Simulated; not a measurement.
```sh
dft run in.yaml --threads 2 --pin off --events-out ev --progress --plain --max-ram 4352MiB
```

```yaml
crystal:
  periodic: [false, false, false]
  atoms:
    - {symbol: F, position_ang: [-0.112670, 2.104851, -0.435779]}
    - {symbol: Si, position_ang: [-0.562592, 0.771719, 0.336866]}
    - {symbol: B, position_ang: [0.213705, -0.880751, -0.513004]}
    - {symbol: Cl, position_ang: [-0.192852, -2.400696, 0.231012]}
    - {symbol: H, position_ang: [-2.048324, 0.709336, 0.312768]}
    - {symbol: H, position_ang: [-0.105271, 0.885197, 1.747452]}
    - {symbol: H, position_ang: [0.921480, -0.925905, -1.471737]}
basis:
  gaussian: {orbitals: def2-TZVPP}
hamiltonian: {xc: {name: B3LYP}, dispersion: d4}
```

What structure does this define?

Formula BClFH₃Si. This geometry has Cs symmetry. Coordination: 1 Si tetrahedral; 1 B trigonal planar.

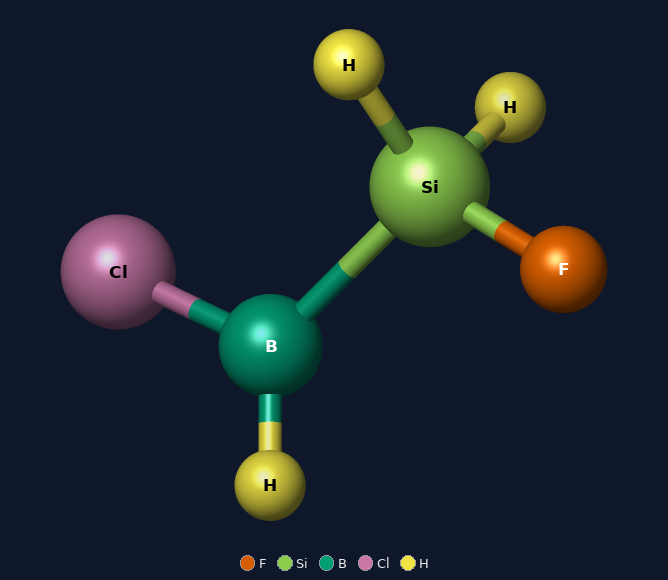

Cost: the B3LYP-D4/def2-TZVPP run behind this (7 atoms in its input) took 2.3 s of wall time on 2 threads of Arm Neoverse V2. The host was shared, so the time is rough. The program was a development build.
